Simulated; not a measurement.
# Geometry relaxation of Ga₄P₄C (part 1 of 3)

Ga₄P₄C (slab, 9 atoms in the cell), computed with DFT PBE+D3(BJ), scalar-relativistic, plane waves, PAW, PAW set soft_1, spin-polarised.

The input holds or restrains some coordinates. Figures and captions count atoms from 1; the log counts them from 0 in places.

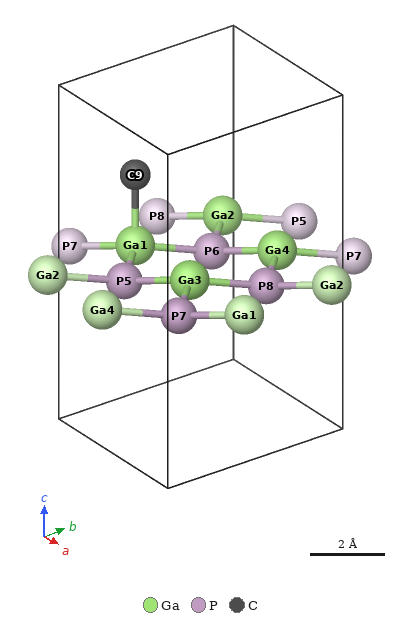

Figure 1. The starting structure (ball-and-stick view of the cell of the calculation, with the vacuum cut short, seen slightly off an axis; neighbours outside the cell are drawn fainter; atoms are numbered from 1 in the order of the input).

## Key numbers

```tsv
quantity	value
outcome	converged under the restraints of the input
electrons treated	76
free energy	−18400.1646 eV
work function, top face	5.27 eV
work function, bottom face	5.21 eV
Fermi energy	−2.668 eV
gap on the k-point mesh	none (metallic)
net moment of the cell	2.00 μB
integrated absolute moment	2.22 μB
final volume	829.53 Å³
work function (upper face)	5.27 eV
largest force (length of the vector) at the end, held atoms and coordinates included	0.568 eV/Å
hardware	2 threads of Arm Neoverse N1, 24 GiB of memory available, shared host
wall time	3.7 min (CPU time 7.3 min)
peak memory	1.3 GiB
```

## Input file
```yaml
crystal:
  lattice:
    - [7.762415894, 0.0, 0.0]
    - [-3.881207947, 6.7224493589, 0.0]
    - [0.0, 0.0, 15.8968055074]
  atoms:
    - { symbol: Ga, position: [0.1666666667, 0.3333333333, 0.2765842172] }
    - { symbol: Ga, position: [0.1666666667, 0.8333333333, 0.2765842172] }
    - { symbol: Ga, position: [0.6666666667, 0.3333333333, 0.2765842172] }
    - { symbol: Ga, position: [0.6666666667, 0.8333333333, 0.2765842172] }
    - { symbol: P, position: [0.3333333333, 0.1666666667, 0.251622881] }
    - { symbol: P, position: [0.3333333333, 0.6666666667, 0.251622881] }
    - { symbol: P, position: [0.8333333333, 0.1666666667, 0.251622881] }
    - { symbol: P, position: [0.8333333333, 0.6666666667, 0.251622881] }
    - { symbol: C, position: [0.1666666667, 0.3333333333, 0.4011375433], spin: 2.0 }
basis:
  ecutwfc: 420
kpoints:
  mp_grid: { grid: [6, 6, 1] }
hamiltonian:
  xc: pbe
  pseudopotentials: { kind: paw, paw: { folder: soft_1 } }
  dispersion: d3bj
scf:
  occupations: { method: gaussian, width: 0.05 }
output:
  forces: true
  eigenvalues: true
  populations: true
magnetization:
  spin_polarized: true
relax:
  adjacent_minimum: "off"
  f_tol: 0.025
  max_steps: 16
  constraints: [{ sites: [0, 1, 2, 3, 4, 5, 6, 7] }, { sites: [8], fix: xy }]
efield:
  axis: 3
  dipole_correction: true
  ramp_width: 0.04
```

Launched with:
```bash
dft run input.yaml --threads 2 --pin off --max-ram 6144MiB --backend cpu --events-out ev --progress --plain --runs-dir out
```

## Output
```
Engine: dft, aarch64-unknown-linux-gnu
Pseudopotentials: kind: paw
Pseudopotential: Ga, paw, valence charge 13, recommended cutoff 420 eV (normal), [file]
Pseudopotential: P, paw, valence charge 5, recommended cutoff 420 eV (normal), [file]
Pseudopotential: C, paw, valence charge 4, recommended cutoff 420 eV (normal), [file]
Functional definition: PBE
  parameter kappa = 0.804
  parameter beta = 0.06672455060314922
  exchange = pbe_x(kappa = kappa, mu = beta*pi^2/3)
  correlation = pbe_c(beta = beta)
Crystal: 9 atoms, lattice volume = 829.534 Å³
Basis set: ecut = 420 eV, 16223 PW (Γ), exchange–correlation on 108×108×216 points (8 copies of the dense FFT grid, shifted against one another)
Bands: 48, of which v1, the nominal top of the filled ones, is band 38 counted from 1 (37 counted from 0)
Symmetry: 6 space group operations
k-points: 7 of 36 (time reversal used)
Non-local potential: Ga, projectors of the file, l = 0: 2, l = 1: 2, l = 2: 3, l = 3: 1
Non-local potential: P, projectors of the file, l = 0: 2, l = 1: 2, l = 2: 1
Non-local potential: C, projectors of the file, l = 0: 2, l = 1: 2, l = 2: 1
PAW form: soft (Blöchl's): semilocal exchange-correlation on the pseudo side does not see the compensation charge
PAW one-centre angular grid: Ga, 590 points (default); XC on 64 Gauss nodes
PAW one-centre angular grid: P, 110 points (default); XC on 64 Gauss nodes
PAW one-centre angular grid: C, 110 points (default); XC on 64 Gauss nodes
Initial density: superposition of atomic densities (neutral atoms: chi_scale 0, normalization atom)
Starting moments: Σ|m| = 2 μB on 1 of 9 sites
Initial wavefunctions: pseudopotential atomic-orbital guess
Functional: x = pbe(κ = 0.804, μ = 0.2195149727645171), c = pbe(β = 0.06672455060314922)
SCF iter   1: F=—  HF=-18401.747809 eV  |F-HF|=—  |Δ(HF+E_count)|=         —  Δρ=1.17e-2 (↑1.17e-2 ↓1.11e-2)  dr2=6.06e0  dr2_m=1.72e-2  M=2.000 μB ∫|m|=2.254 μB  β_m=1.00  ethr=3.10e-3  p=-0.000 e·Å  D=-3.56e-6 V/Å  ΔV_dip=0.00 eV  dr2_dipole=6.96e-4  V_vac-E_F(+/−)=6.71/6.71 eV  ⟨swp⟩=10.0  Hψ=3540  notcnv=0  defer=5
efield: sawtooth ramp at fractional position 0.8064 (placed from the atoms, in the widest stretch of the axis that holds none; the zero of the levels goes with the place), width 0.0400; the density the first Hamiltonian is built on has a dipole p = -0.000 e·Å; the dipole correction subtracts the counter field D = -3.56e-6 V/Å, which shifts the + side's vacuum level by +0.00 eV against the − side's; the planar-averaged density in the ramp window peaks in size at 4.1e-6 e/Å³
preconditioner: auto → LDOS  [metal: Δε(μ)=0.007 eV  Ē_g=12.460 eV  σ=0.050 eV  W_gap=0.08  n_scr=80 (ndim 8)  ℏωp=11.2 eV  f_vac=0.666  D(μ)=8.24/eV (n_scr^D=36)]
spin=Collinear: LDOS preconditioning applied to the charge; magnetization (m = ρ↑ − ρ↓) channel mixes plain (no charge-response kernel on spin).
SCF iter   2: F=—  HF=-18400.735497 eV  |F-HF|=—  |Δ(HF+E_count)|=    1.01e0  Δρ=8.05e-3 (↑8.05e-3 ↓7.23e-3)  dr2=2.57e0  dr2_m=8.81e-3  M=2.000 μB ∫|m|=2.280 μB  β_m=1.00  ethr=3.10e-3  p=0.013 e·Å  D=2.86e-3 V/Å  ΔV_dip=-0.05 eV  dr2_dipole=7.25e-3  V_vac-E_F(+/−)=6.30/6.34 eV  ⟨swp⟩=3.1  Hψ=1062  notcnv=0  defer=41  κ⁻¹=1.0e0(r=1)
SCF iter   3: F=—  HF=-18400.192161 eV  |F-HF|=—  |Δ(HF+E_count)|=   5.43e-1  Δρ=3.69e-3 (↑3.69e-3 ↓2.70e-3)  dr2=5.60e-1  dr2_m=5.15e-3  M=2.000 μB ∫|m|=2.289 μB  β_m=1.00  ethr=3.10e-3  p=0.017 e·Å  D=3.68e-3 V/Å  ΔV_dip=-0.06 eV  dr2_dipole=2.66e-2  V_vac-E_F(+/−)=5.73/5.79 eV  ⟨swp⟩=2.9  Hψ=960  notcnv=0  defer=41  κ⁻¹=1.6e-2(r=2)
SCF iter   4: F=—  HF=-18400.151737 eV  |F-HF|=—  |Δ(HF+E_count)|=   4.04e-2  Δρ=1.89e-3 (↑1.89e-3 ↓1.23e-3)  dr2=1.36e-1  dr2_m=1.53e-3  M=2.000 μB ∫|m|=2.262 μB  β_m=1.00  ethr=7.37e-4  p=-0.009 e·Å  D=-1.91e-3 V/Å  ΔV_dip=0.03 eV  dr2_dipole=6.96e-3  V_vac-E_F(+/−)=5.42/5.39 eV  ⟨swp⟩=2.9  Hψ=1020  notcnv=0  defer=41  κ⁻¹=1.1e-3(r=3)
SCF iter   5: F=—  HF=-18400.148549 eV  |F-HF|=—  |Δ(HF+E_count)|=   3.19e-3  Δρ=1.14e-3 (↑1.14e-3 ↓9.28e-4)  dr2=4.07e-2  dr2_m=3.72e-4  M=2.000 μB ∫|m|=2.239 μB  β_m=1.00  ethr=1.79e-4  p=-0.022 e·Å  D=-4.76e-3 V/Å  ΔV_dip=0.08 eV  dr2_dipole=7.62e-4  V_vac-E_F(+/−)=5.30/5.22 eV  ⟨swp⟩=2.3  Hψ=862  notcnv=0  defer=37  κ⁻¹=5.5e-4(r=4)
SCF iter   6: F=—  HF=-18400.147378 eV  |F-HF|=—  |Δ(HF+E_count)|=   1.17e-3  Δρ=5.73e-4 (↑5.73e-4 ↓5.04e-4)  dr2=1.37e-2  dr2_m=8.52e-5  M=2.000 μB ∫|m|=2.224 μB  β_m=1.20  ethr=5.35e-5  p=-0.019 e·Å  D=-4.15e-3 V/Å  ΔV_dip=0.07 eV  dr2_dipole=6.29e-4  V_vac-E_F(+/−)=5.23/5.16 eV  ⟨swp⟩=2.9  Hψ=1270  notcnv=0  defer=37
Mixer restart at iter 6: flushing history
spin-set hold released at iteration 6 (site moments contracting): the magnetisation degrees of freedom join the quasi-Newton model from the next iteration; the mixer history was flushed
SCF iter   7: F=—  HF=-18400.146734 eV  |F-HF|=—  |Δ(HF+E_count)|=   6.44e-4  Δρ=4.43e-4 (↑4.40e-4 ↓4.43e-4)  dr2=1.06e-2  dr2_m=1.82e-6  M=2.000 μB ∫|m|=2.222 μB  β_m=0.52  ethr=1.80e-5  p=-0.018 e·Å  D=-3.86e-3 V/Å  ΔV_dip=0.06 eV  dr2_dipole=5.22e-4  V_vac-E_F(+/−)=5.24/5.17 eV  ⟨swp⟩=1.0  Hψ=641  notcnv=0  defer=37
density mixer auto → msr1: a metal under ldos (density of states about μ 0.42 of a free-electron gas's, 80 screened modes)
SCF iter   8: F=—  HF=-18400.146537 eV  |F-HF|=—  |Δ(HF+E_count)|=   1.97e-4  Δρ=3.35e-4 (↑1.97e-4 ↓3.35e-4)  dr2=5.44e-3  dr2_m=8.57e-5  M=2.000 μB ∫|m|=2.218 μB  β_m=0.56  ethr=1.39e-5  p=-0.014 e·Å  D=-3.05e-3 V/Å  ΔV_dip=0.05 eV  dr2_dipole=3.91e-4  V_vac-E_F(+/−)=5.24/5.19 eV  ⟨swp⟩=1.0  Hψ=635  notcnv=0  defer=37
SCF iter   9: F=—  HF=-18400.146614 eV  |F-HF|=—  |Δ(HF+E_count)|=   7.77e-5  Δρ=2.55e-4 (↑9.04e-5 ↓2.55e-4)  dr2=2.45e-3  dr2_m=8.69e-5  M=2.000 μB ∫|m|=2.213 μB  β_m=0.74  ethr=7.16e-6  p=-0.012 e·Å  D=-2.67e-3 V/Å  ΔV_dip=0.04 eV  dr2_dipole=2.01e-4  V_vac-E_F(+/−)=5.24/5.20 eV  ⟨swp⟩=1.0  Hψ=635  notcnv=0  defer=37
SCF iter  10: F=—  HF=-18400.146737 eV  |F-HF|=—  |Δ(HF+E_count)|=   1.23e-4  Δρ=7.98e-5 (↑3.92e-5 ↓7.98e-5)  dr2=2.46e-4  dr2_m=1.07e-5  M=2.000 μB ∫|m|=2.205 μB  β_m=0.77  ethr=3.22e-6  p=-0.013 e·Å  D=-2.86e-3 V/Å  ΔV_dip=0.05 eV  dr2_dipole=2.31e-5  V_vac-E_F(+/−)=5.24/5.19 eV  ⟨swp⟩=2.0  Hψ=733  notcnv=0  defer=37
SCF iter  11: F=—  HF=-18400.146783 eV  |F-HF|=—  |Δ(HF+E_count)|=   4.56e-5  Δρ=3.23e-5 (↑3.19e-5 ↓3.23e-5)  dr2=1.72e-5  dr2_m=3.79e-6  M=2.000 μB ∫|m|=2.201 μB  β_m=0.72  ethr=3.24e-7  p=-0.014 e·Å  D=-3.05e-3 V/Å  ΔV_dip=0.05 eV  dr2_dipole=3.07e-7  V_vac-E_F(+/−)=5.24/5.19 eV  ⟨swp⟩=2.0  Hψ=999  notcnv=0  defer=37
SCF iter  12: F=—  HF=-18400.146792 eV  |F-HF|=—  |Δ(HF+E_count)|=   8.58e-6  Δρ=1.99e-5 (↑1.99e-5 ↓1.26e-5)  dr2=3.66e-6  dr2_m=1.26e-6  M=2.000 μB ∫|m|=2.199 μB  β_m=0.67  ethr=2.06e-8  p=-0.014 e·Å  D=-3.11e-3 V/Å  ΔV_dip=0.05 eV  dr2_dipole=2.51e-8  V_vac-E_F(+/−)=5.24/5.19 eV  ⟨swp⟩=16.3  Hψ=3759  notcnv=0
SCF iter  13: F=—  HF=-18400.146797 eV  |F-HF|=—  |Δ(HF+E_count)|=   5.32e-6  Δρ=1.32e-5 (↑1.32e-5 ↓4.07e-6)  dr2=2.39e-6  dr2_m=4.96e-7  M=2.000 μB ∫|m|=2.199 μB  β_m=0.83  ethr=4.82e-9  p=-0.014 e·Å  D=-3.14e-3 V/Å  ΔV_dip=0.05 eV  dr2_dipole=1.80e-7  V_vac-E_F(+/−)=5.23/5.18 eV  ⟨swp⟩=7.3  Hψ=2505  notcnv=0
SCF iter  14: F=-18400.146797 eV  HF=-18400.146798 eV  |F-HF|=4.69e-7  |Δ(HF+E_count)|=   7.58e-7  Δρ=5.73e-6 (↑5.73e-6 ↓1.78e-6)  dr2=6.98e-7  dr2_m=6.60e-8  M=2.000 μB ∫|m|=2.198 μB  ethr=3.14e-9  p=-0.014 e·Å  D=-3.13e-3 V/Å  ΔV_dip=0.05 eV  dr2_dipole=1.69e-8  V_vac-E_F(+/−)=5.23/5.18 eV  ⟨swp⟩=5.1  Hψ=1897  notcnv=0
SCF 1 converged in 14 iterations: F = -18400.146797 eV  dr2 = 6.98e-7
  greatest PAW one-centre occupation: 0.995 electrons in one spin orbital (limit 2), on the Ga atom at site 0 (counted from 0), in its partial waves of l = 2
relax step   1: F+E_penalty+E_count = -18400.14679728 eV  Δ(F+E_penalty+E_count) = +0.000e0 eV  max|allowed force component| = 5.790e-1 eV/Å  Δτ_max = 0.0000 Å  (14 SCF iters, dr2 threshold 1.56e-5 eV, accepted)
Initial density: handed on by an earlier stage of this run
Starting moments: Σ|m| = 2 μB on 1 of 9 sites; this step starts from the density that it was given
Initial wavefunctions: those handed on with the density
iter 1 solved again at ethr=4.79e-6 eV; its pass at ethr=3.10e-3 eV (dr2=3.64e-3 eV) is discarded
SCF iter   1: F=—  HF=-18400.158772 eV  |F-HF|=—  |Δ(HF+E_count)|=         —  Δρ=3.07e-4 (↑3.07e-4 ↓2.53e-4)  dr2=3.76e-3  dr2_m=1.29e-4  M=2.000 μB ∫|m|=2.197 μB  β_m=1.20  ethr=4.79e-6  p=-0.014 e·Å  D=-3.13e-3 V/Å  ΔV_dip=0.05 eV  dr2_dipole=1.81e-4  V_vac-E_F(+/−)=5.23/5.18 eV  ⟨swp⟩=2.0  Hψ=1726  notcnv=0  defer=31
efield: sawtooth ramp at fractional position 0.8064 (handed on by an earlier solve), width 0.0400; the density the first Hamiltonian is built on has a dipole p = -0.014 e·Å; the dipole correction subtracts the counter field D = -3.13e-3 V/Å, which shifts the + side's vacuum level by +0.05 eV against the − side's; the planar-averaged density in the ramp window peaks in size at 4.5e-6 e/Å³
preconditioner: auto → LDOS  [metal: Δε(μ)=0.006 eV  Ē_g=12.887 eV  σ=0.050 eV  W_gap=0.07  n_scr=80 (ndim 8)  ℏωp=11.2 eV  f_vac=0.689  D(μ)=7.70/eV (n_scr^D=36)]
spin=Collinear: LDOS preconditioning applied to the charge; magnetization (m = ρ↑ − ρ↓) channel mixes plain (no charge-response kernel on spin).
SCF iter   2: F=—  HF=-18400.158779 eV  |F-HF|=—  |Δ(HF+E_count)|=   7.18e-6  Δρ=2.12e-4 (↑2.11e-4 ↓2.12e-4)  dr2=3.25e-3  dr2_m=1.53e-6  M=2.000 μB ∫|m|=2.195 μB  β_m=0.41  ethr=4.79e-6  p=-0.015 e·Å  D=-3.20e-3 V/Å  ΔV_dip=0.05 eV  dr2_dipole=1.84e-4  V_vac-E_F(+/−)=5.23/5.18 eV  ⟨swp⟩=1.6  Hψ=649  notcnv=0  defer=31
density mixer auto → msr1: a metal under ldos (density of states about μ 0.42 of a free-electron gas's, 80 screened modes)
SCF iter   3: F=—  HF=-18400.158412 eV  |F-HF|=—  |Δ(HF+E_count)|=   3.67e-4  Δρ=2.04e-4 (↑1.31e-4 ↓2.04e-4)  dr2=1.99e-3  dr2_m=5.42e-5  M=2.000 μB ∫|m|=2.194 μB  β_m=0.71  ethr=4.27e-6  p=-0.015 e·Å  D=-3.31e-3 V/Å  ΔV_dip=0.05 eV  dr2_dipole=1.37e-4  V_vac-E_F(+/−)=5.23/5.18 eV  ⟨swp⟩=1.0  Hψ=635  notcnv=0  defer=31
SCF iter   4: F=—  HF=-18400.158425 eV  |F-HF|=—  |Δ(HF+E_count)|=   1.26e-5  Δρ=7.39e-5 (↑4.12e-5 ↓7.39e-5)  dr2=2.41e-4  dr2_m=6.77e-6  M=2.000 μB ∫|m|=2.198 μB  β_m=0.81  ethr=2.62e-6  p=-0.015 e·Å  D=-3.38e-3 V/Å  ΔV_dip=0.05 eV  dr2_dipole=1.72e-5  V_vac-E_F(+/−)=5.25/5.19 eV  ⟨swp⟩=2.0  Hψ=776  notcnv=0  defer=31
iter 5 did not close the SCF: its close was put off for a magnetic moment that had not settled (scf_convergence_deferred on its scf_iter line)
SCF iter   5: F=-18400.158474 eV  HF=-18400.158454 eV  |F-HF|=2.05e-5  |Δ(HF+E_count)|=   2.85e-5  Δρ=2.70e-5 (↑1.94e-5 ↓2.70e-5)  dr2=8.75e-6  dr2_m=2.10e-6  M=2.000 μB ∫|m|=2.202 μB  β_m=0.83  ethr=2.76e-8  p=-0.016 e·Å  D=-3.41e-3 V/Å  ΔV_dip=0.05 eV  dr2_dipole=7.58e-7  V_vac-E_F(+/−)=5.25/5.20 eV  ⟨swp⟩=10.7  Hψ=3204  notcnv=0
iter 6 did not close the SCF: its close was put off for a magnetic moment that had not settled (scf_convergence_deferred on its scf_iter line)
SCF iter   6: F=-18400.158481 eV  HF=-18400.158477 eV  |F-HF|=3.49e-6  |Δ(HF+E_count)|=   2.35e-5  Δρ=1.43e-5 (↑1.43e-5 ↓8.94e-6)  dr2=3.01e-6  dr2_m=6.58e-7  M=2.000 μB ∫|m|=2.204 μB  β_m=0.80  ethr=1.15e-8  p=-0.015 e·Å  D=-3.36e-3 V/Å  ΔV_dip=0.05 eV  dr2_dipole=2.00e-7  V_vac-E_F(+/−)=5.25/5.20 eV  ⟨swp⟩=6.9  Hψ=2737  notcnv=0
SCF iter   7: F=-18400.158482 eV  HF=-18400.158483 eV  |F-HF|=1.09e-6  |Δ(HF+E_count)|=   6.32e-6  Δρ=9.05e-6 (↑9.05e-6 ↓4.44e-6)  dr2=1.45e-6  dr2_m=1.96e-7  M=2.000 μB ∫|m|=2.204 μB  ethr=3.95e-9  p=-0.015 e·Å  D=-3.37e-3 V/Å  ΔV_dip=0.05 eV  dr2_dipole=1.50e-8  V_vac-E_F(+/−)=5.25/5.20 eV  ⟨swp⟩=5.7  Hψ=2672  notcnv=0
SCF 2 converged in 7 iterations: F = -18400.158482 eV  dr2 = 1.45e-6
relax step   2: F+E_penalty+E_count = -18400.15848229 eV  Δ(F+E_penalty+E_count) = -1.169e-2 eV  max|allowed force component| = 3.228e-1 eV/Å  Δτ_max = 0.0261 Å  (7 SCF iters, dr2 threshold 2.09e-5 eV, accepted)
```
